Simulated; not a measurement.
# Geometry relaxation, with input and output: Hf4S8Cl (part 1 of 4)

System: Hf4S8Cl (slab, 13 atoms in the cell).
Method: DFT PBE+D3(BJ), scalar-relativistic, plane waves, PAW, PAW set soft_1, spin-polarised.

The input holds or restrains some coordinates. Forces given for the steps count only the free coordinates. Figures and captions count atoms from 1; the log counts them from 0 in places.

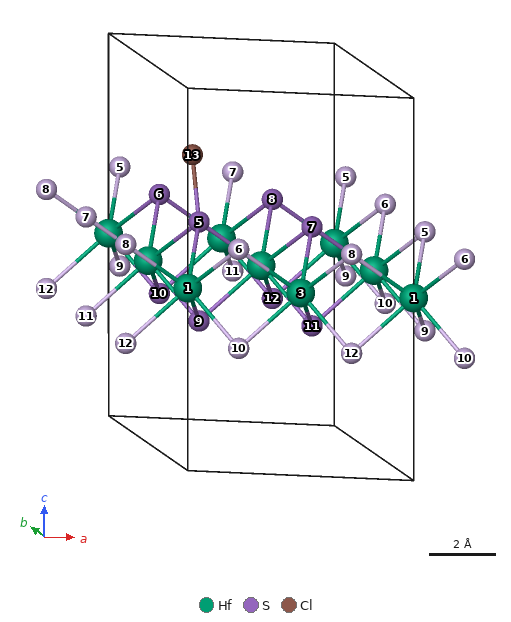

The input geometry (ball-and-stick view of the cell of the calculation, with the vacuum cut short, seen slightly off an axis; neighbours outside the cell are drawn fainter; atoms are numbered from 1 in the order of the input). An atom can appear more than once, as a periodic image.

Input file:
```yaml
crystal:
  lattice:
    - [7.0257871855, 0.0, 0.0]
    - [-3.5128935927, 6.0845101842, 0.0]
    - [0.0, 0.0, 18.6400026982]
  atoms:
    - { symbol: Hf, position: [0.0, 0.0, 0.2988197716] }
    - { symbol: Hf, position: [0.0, 0.5, 0.2988197716] }
    - { symbol: Hf, position: [0.5, 0.0, 0.2988197716] }
    - { symbol: Hf, position: [0.5, 0.5, 0.2988197716] }
    - { symbol: S, position: [0.1666666667, 0.3333333333, 0.3830472996] }
    - { symbol: S, position: [0.1666666667, 0.8333333333, 0.3830472996] }
    - { symbol: S, position: [0.6666666667, 0.3333333333, 0.3830472996] }
    - { symbol: S, position: [0.6666666667, 0.8333333333, 0.3830472996] }
    - { symbol: S, position: [0.1666666667, 0.3333333333, 0.2145922436] }
    - { symbol: S, position: [0.1666666667, 0.8333333333, 0.2145922436] }
    - { symbol: S, position: [0.6666666667, 0.3333333333, 0.2145922436] }
    - { symbol: S, position: [0.6666666667, 0.8333333333, 0.2145922436] }
    - { symbol: Cl, position: [0.1666666667, 0.4166666667, 0.4894941217], spin: 1.0 }
basis:
  ecutwfc: 420
kpoints:
  mp_grid: { grid: [6, 6, 1] }
hamiltonian:
  xc: pbe
  pseudopotentials: { kind: paw, paw: { folder: soft_1 } }
  dispersion: d3bj
scf:
  occupations: { method: gaussian, width: 0.05 }
output:
  forces: true
  eigenvalues: true
  populations: true
  write_density: true
  write_potential: true
  elf: true
  volumetric_format: npy
magnetization:
  spin_polarized: true
relax:
  adjacent_minimum: "off"
  f_tol: 0.025
  max_steps: 16
  constraints:
    - { sites: [0, 1, 2, 3, 4, 5, 6, 7, 8, 9, 10, 11] }
    - { sites: [12], fix: xy }
efield:
  axis: 3
  dipole_correction: true
  ramp_width: 0.04
```

Command:
```bash
dft run input.yaml --threads 2 --pin off --max-ram 6144MiB --backend cpu --events-out ev --progress --plain --runs-dir out
```

Log:
```
Engine: dft, x86_64-unknown-linux-gnu
Pseudopotentials: kind: paw
Pseudopotential: Hf, paw, valence charge 26, recommended cutoff 420 eV (normal), [file]
Pseudopotential: S, paw, valence charge 6, recommended cutoff 420 eV (normal), [file]
Pseudopotential: Cl, paw, valence charge 7, recommended cutoff 420 eV (normal), [file]
Functional definition: PBE
  parameter kappa = 0.804
  parameter beta = 0.06672455060314922
  exchange = pbe_x(kappa = kappa, mu = beta*pi^2/3)
  correlation = pbe_c(beta = beta)
Crystal: 13 atoms, lattice volume = 796.832 Å³
Basis set: ecut = 420 eV, 15537 PW (Γ), exchange–correlation on 96×96×250 points (8 copies of the dense FFT grid, shifted against one another)
Bands: 96, of which v1, the nominal top of the filled ones, is band 80 counted from 1 (79 counted from 0)
Symmetry: 1 space group operations
k-points: 20 of 36 (time reversal used)
Non-local potential: Hf, projectors of the file, l = 0: 3, l = 1: 2, l = 2: 2, l = 3: 3
Non-local potential: S, projectors of the file, l = 0: 2, l = 1: 2, l = 2: 1
Non-local potential: Cl, projectors of the file, l = 0: 2, l = 1: 2, l = 2: 1
PAW form: soft (Blöchl's): semilocal exchange-correlation on the pseudo side does not see the compensation charge
PAW one-centre angular grid: Hf, 590 points (default); XC on 64 Gauss nodes
PAW one-centre angular grid: S, 110 points (default); XC on 64 Gauss nodes
PAW one-centre angular grid: Cl, 110 points (default); XC on 64 Gauss nodes
Initial density: superposition of atomic densities (neutral atoms: chi_scale 0, normalization atom)
Starting moments: Σ|m| = 1 μB on 1 of 13 sites
Initial wavefunctions: pseudopotential atomic-orbital guess
Functional: x = pbe(κ = 0.804, μ = 0.2195149727645171), c = pbe(β = 0.06672455060314922)
SCF iter   1: F=—  HF=-71206.523031 eV  |F-HF|=—  |Δ(HF+E_count)|=         —  Δρ=1.60e-2 (↑1.60e-2 ↓1.60e-2)  dr2=1.27e1  dr2_m=1.54e-1  M=0.254 μB ∫|m|=0.346 μB  β_m=0.40  ethr=3.10e-3  p=-0.000 e·Å  D=-9.67e-6 V/Å  ΔV_dip=0.00 eV  dr2_dipole=1.64e-1  V_vac-E_F(+/−)=6.10/6.10 eV  ⟨swp⟩=8.0  Hψ=17465  notcnv=0  defer=24
Mixer restart at iter 1: flushing history
efield: sawtooth ramp at fractional position 0.8320 (placed from the atoms, in the widest stretch of the axis that holds none; the zero of the levels goes with the place), width 0.0400; the density the first Hamiltonian is built on has a dipole p = -0.000 e·Å; the dipole correction subtracts the counter field D = -9.67e-6 V/Å, which shifts the + side's vacuum level by +0.00 eV against the − side's; the planar-averaged density in the ramp window peaks in size at 3.8e-6 e/Å³
preconditioner: auto → LDOS  [metal: Δε(μ)=0.005 eV  Ē_g=11.357 eV  σ=0.050 eV  W_gap=0.06  n_scr=126 (ndim 8)  ℏωp=14.8 eV  f_vac=0.622  D(μ)=7.25/eV (n_scr^D=36)]
spin=Collinear: LDOS preconditioning applied to the charge; magnetization (m = ρ↑ − ρ↓) channel mixes plain (no charge-response kernel on spin).
SCF iter   2: F=—  HF=-71204.361401 eV  |F-HF|=—  |Δ(HF+E_count)|=    2.16e0  Δρ=1.03e-2 (↑1.03e-2 ↓1.01e-2)  dr2=4.75e0  dr2_m=6.69e-2  M=0.245 μB ∫|m|=0.308 μB  β_m=0.48  ethr=3.10e-3  p=-0.022 e·Å  D=-4.92e-3 V/Å  ΔV_dip=0.09 eV  dr2_dipole=1.31e-1  V_vac-E_F(+/−)=5.90/5.80 eV  ⟨swp⟩=2.4  Hψ=5918  notcnv=0  defer=423
density mixer auto → msr1: a metal under ldos (density of states about μ 0.54 of a free-electron gas's, 126 screened modes)
SCF iter   3: F=—  HF=-71203.599532 eV  |F-HF|=—  |Δ(HF+E_count)|=   7.62e-1  Δρ=4.02e-3 (↑4.02e-3 ↓3.79e-3)  dr2=5.80e-1  dr2_m=4.84e-3  M=0.200 μB ∫|m|=0.232 μB  β_m=0.62  ethr=2.99e-3  p=-0.009 e·Å  D=-1.97e-3 V/Å  ΔV_dip=0.04 eV  dr2_dipole=4.88e-2  V_vac-E_F(+/−)=5.67/5.64 eV  ⟨swp⟩=2.9  Hψ=6614  notcnv=0  defer=423
SCF iter   4: F=—  HF=-71203.625794 eV  |F-HF|=—  |Δ(HF+E_count)|=   2.63e-2  Δρ=1.38e-3 (↑1.38e-3 ↓1.36e-3)  dr2=7.77e-2  dr2_m=3.34e-4  M=0.157 μB ∫|m|=0.177 μB  β_m=0.58  ethr=3.65e-4  p=0.035 e·Å  D=7.88e-3 V/Å  ΔV_dip=-0.15 eV  dr2_dipole=8.37e-3  V_vac-E_F(+/−)=5.58/5.73 eV  ⟨swp⟩=4.3  Hψ=7845  notcnv=0  defer=410
SCF iter   5: F=—  HF=-71203.619066 eV  |F-HF|=—  |Δ(HF+E_count)|=         —  Δρ=7.50e-4 (↑7.21e-4 ↓7.50e-4)  dr2=3.33e-2  dr2_m=1.53e-4  M=0.142 μB ∫|m|=0.160 μB  β_m=0.58  ethr=4.88e-5  p=0.051 e·Å  D=1.16e-2 V/Å  ΔV_dip=-0.22 eV  dr2_dipole=2.61e-3  V_vac-E_F(+/−)=5.52/5.74 eV  ⟨swp⟩=2.0  Hψ=6744  notcnv=0  defer=410
SCF iter   6: F=—  HF=-71203.618370 eV  |F-HF|=—  |Δ(HF+E_count)|=   6.96e-4  Δρ=4.84e-4 (↑4.51e-4 ↓4.84e-4)  dr2=1.53e-2  dr2_m=4.93e-5  M=0.134 μB ∫|m|=0.150 μB  β_m=0.79  ethr=2.09e-5  p=0.062 e·Å  D=1.40e-2 V/Å  ΔV_dip=-0.26 eV  dr2_dipole=1.17e-3  V_vac-E_F(+/−)=5.49/5.75 eV  ⟨swp⟩=1.1  Hψ=3845  notcnv=0  defer=410
SCF iter   7: F=—  HF=-71203.617177 eV  |F-HF|=—  |Δ(HF+E_count)|=   1.19e-3  Δρ=1.66e-4 (↑1.65e-4 ↓1.66e-4)  dr2=1.87e-3  dr2_m=6.88e-6  M=0.118 μB ∫|m|=0.130 μB  β_m=0.73  ethr=9.60e-6  p=0.075 e·Å  D=1.71e-2 V/Å  ΔV_dip=-0.32 eV  dr2_dipole=5.84e-6  V_vac-E_F(+/−)=5.45/5.77 eV  ⟨swp⟩=2.0  Hψ=4994  notcnv=0  defer=410
SCF iter   8: F=—  HF=-71203.616842 eV  |F-HF|=—  |Δ(HF+E_count)|=   3.35e-4  Δρ=8.50e-5 (↑8.42e-5 ↓8.50e-5)  dr2=4.55e-4  dr2_m=3.38e-6  M=0.111 μB ∫|m|=0.122 μB  β_m=0.74  ethr=1.17e-6  p=0.076 e·Å  D=1.72e-2 V/Å  ΔV_dip=-0.32 eV  dr2_dipole=3.56e-5  V_vac-E_F(+/−)=5.46/5.78 eV  ⟨swp⟩=2.1  Hψ=6357  notcnv=0  defer=410
SCF iter   9: F=—  HF=-71203.616872 eV  |F-HF|=—  |Δ(HF+E_count)|=   2.97e-5  Δρ=3.82e-5 (↑3.76e-5 ↓3.82e-5)  dr2=7.38e-5  dr2_m=1.23e-6  M=0.107 μB ∫|m|=0.117 μB  β_m=0.81  ethr=2.86e-7  p=0.076 e·Å  D=1.72e-2 V/Å  ΔV_dip=-0.32 eV  dr2_dipole=1.29e-6  V_vac-E_F(+/−)=5.46/5.78 eV  ⟨swp⟩=2.0  Hψ=5486  notcnv=0  defer=410
SCF iter  10: F=—  HF=-71203.616889 eV  |F-HF|=—  |Δ(HF+E_count)|=   1.74e-5  Δρ=1.98e-5 (↑1.98e-5 ↓1.98e-5)  dr2=1.48e-5  dr2_m=6.07e-7  M=0.101 μB ∫|m|=0.111 μB  β_m=0.74  ethr=4.64e-8  p=0.076 e·Å  D=1.72e-2 V/Å  ΔV_dip=-0.32 eV  dr2_dipole=1.78e-6  V_vac-E_F(+/−)=5.46/5.78 eV  ⟨swp⟩=2.0  Hψ=6501  notcnv=0  defer=410
SCF iter  11: F=—  HF=-71203.616893 eV  |F-HF|=—  |Δ(HF+E_count)|=   4.13e-6  Δρ=1.24e-5 (↑1.21e-5 ↓1.24e-5)  dr2=4.97e-6  dr2_m=4.49e-7  M=0.098 μB ∫|m|=0.108 μB  β_m=0.67  ethr=9.31e-9  p=0.076 e·Å  D=1.72e-2 V/Å  ΔV_dip=-0.32 eV  dr2_dipole=2.28e-7  V_vac-E_F(+/−)=5.46/5.78 eV  ⟨swp⟩=2.0  Hψ=7003  notcnv=0  defer=410
SCF iter  12: F=—  HF=-71203.616895 eV  |F-HF|=—  |Δ(HF+E_count)|=   1.84e-6  Δρ=8.77e-6 (↑8.77e-6 ↓8.07e-6)  dr2=7.66e-7  dr2_m=3.86e-7  M=0.095 μB ∫|m|=0.105 μB  β_m=0.73  ethr=3.13e-9  p=0.076 e·Å  D=1.72e-2 V/Å  ΔV_dip=-0.32 eV  dr2_dipole=7.66e-8  V_vac-E_F(+/−)=5.46/5.78 eV  ⟨swp⟩=2.0  Hψ=6984  notcnv=0  defer=410
SCF iter  13: F=—  HF=-71203.616898 eV  |F-HF|=—  |Δ(HF+E_count)|=   2.94e-6  Δρ=6.95e-6 (↑6.95e-6 ↓6.63e-6)  dr2=1.21e-7  dr2_m=3.17e-7  M=0.092 μB ∫|m|=0.101 μB  β_m=0.86  ethr=4.82e-10  p=0.076 e·Å  D=1.73e-2 V/Å  ΔV_dip=-0.32 eV  dr2_dipole=6.00e-9  V_vac-E_F(+/−)=5.46/5.78 eV  ⟨swp⟩=3.0  Hψ=7803  notcnv=0  defer=410
SCF iter  14: F=—  HF=-71203.616900 eV  |F-HF|=—  |Δ(HF+E_count)|=   1.89e-6  Δρ=6.25e-6 (↑6.25e-6 ↓6.16e-6)  dr2=4.25e-8  dr2_m=2.75e-7  M=0.088 μB ∫|m|=0.097 μB  β_m=0.93  ethr=7.61e-11  p=0.076 e·Å  D=1.73e-2 V/Å  ΔV_dip=-0.32 eV  dr2_dipole=3.46e-9  V_vac-E_F(+/−)=5.46/5.78 eV  ⟨swp⟩=3.0  Hψ=9572  notcnv=0  defer=410
SCF iter  15: F=—  HF=-71203.616901 eV  |F-HF|=—  |Δ(HF+E_count)|=   1.53e-6  Δρ=5.86e-6 (↑5.80e-6 ↓5.86e-6)  dr2=3.94e-8  dr2_m=2.43e-7  M=0.085 μB ∫|m|=0.094 μB  β_m=0.97  ethr=2.68e-11  p=0.076 e·Å  D=1.73e-2 V/Å  ΔV_dip=-0.32 eV  dr2_dipole=1.97e-10  V_vac-E_F(+/−)=5.45/5.78 eV  ⟨swp⟩=3.4  Hψ=9622  notcnv=0  defer=410
SCF iter  16: F=—  HF=-71203.616904 eV  |F-HF|=—  |Δ(HF+E_count)|=   2.67e-6  Δρ=4.92e-6 (↑4.92e-6 ↓4.91e-6)  dr2=3.18e-8  dr2_m=1.73e-7  M=0.079 μB ∫|m|=0.087 μB  β_m=0.98  ethr=2.48e-11  p=0.076 e·Å  D=1.73e-2 V/Å  ΔV_dip=-0.32 eV  dr2_dipole=4.56e-9  V_vac-E_F(+/−)=5.45/5.78 eV  ⟨swp⟩=20.1  Hψ=40661  notcnv=0
SCF iter  17: F=—  HF=-71203.616909 eV  |F-HF|=—  |Δ(HF+E_count)|=   5.42e-6  Δρ=3.56e-6 (↑3.56e-6 ↓3.34e-6)  dr2=6.95e-8  dr2_m=7.83e-8  M=0.063 μB ∫|m|=0.070 μB  β_m=0.71  ethr=2.00e-11  p=0.076 e·Å  D=1.73e-2 V/Å  ΔV_dip=-0.32 eV  dr2_dipole=5.34e-10  V_vac-E_F(+/−)=5.45/5.78 eV  ⟨swp⟩=14.9  Hψ=43727  notcnv=0
SCF iter  18: F=—  HF=-71203.616913 eV  |F-HF|=—  |Δ(HF+E_count)|=   3.88e-6  Δρ=2.31e-6 (↑2.31e-6 ↓2.18e-6)  dr2=7.05e-8  dr2_m=2.88e-8  M=0.045 μB ∫|m|=0.049 μB  β_m=1.00  ethr=2.00e-11  p=0.076 e·Å  D=1.73e-2 V/Å  ΔV_dip=-0.32 eV  dr2_dipole=1.14e-9  V_vac-E_F(+/−)=5.45/5.78 eV  ⟨swp⟩=15.3  Hψ=43956  notcnv=0
SCF iter  19: F=-71203.616915 eV  HF=-71203.616915 eV  |F-HF|=2.74e-8  |Δ(HF+E_count)|=   1.40e-6  Δρ=1.68e-6 (↑1.68e-6 ↓1.66e-6)  dr2=6.36e-8  dr2_m=1.42e-8  M=0.035 μB ∫|m|=0.038 μB  ethr=2.00e-11  p=0.076 e·Å  D=1.73e-2 V/Å  ΔV_dip=-0.32 eV  dr2_dipole=2.34e-9  V_vac-E_F(+/−)=5.45/5.78 eV  ⟨swp⟩=14.3  Hψ=42003  notcnv=0
SCF 1 converged in 19 iterations: F = -71203.616915 eV  dr2 = 6.36e-8
  greatest PAW one-centre occupation: 0.999 electrons in one spin orbital (limit 2), on the Hf atom at site 1 (counted from 0), in its partial waves of l = 0
relax step   1: F+E_penalty+E_count = -71203.61691466 eV  Δ(F+E_penalty+E_count) = +0.000e0 eV  max|allowed force component| = 2.326e-1 eV/Å  Δτ_max = 0.0000 Å  (19 SCF iters, dr2 threshold 1.56e-5 eV, accepted)
Initial density: handed on by an earlier stage of this run
Starting moments: Σ|m| = 1 μB on 1 of 13 sites; this step starts from the density that it was given
Initial wavefunctions: those handed on with the density
iter 1 solved again at ethr=1.99e-6 eV; its pass at ethr=3.10e-3 eV (dr2=3.16e-3 eV) is discarded
```

A run of the PBE+D3(BJ) relaxation behind this (13 atoms in its input) took 13 min on 2 threads of Intel Xeon 6975P-C (Granite Rapids), with a peak memory of 2.7 GiB. The host was shared with other jobs. The program was a development build.
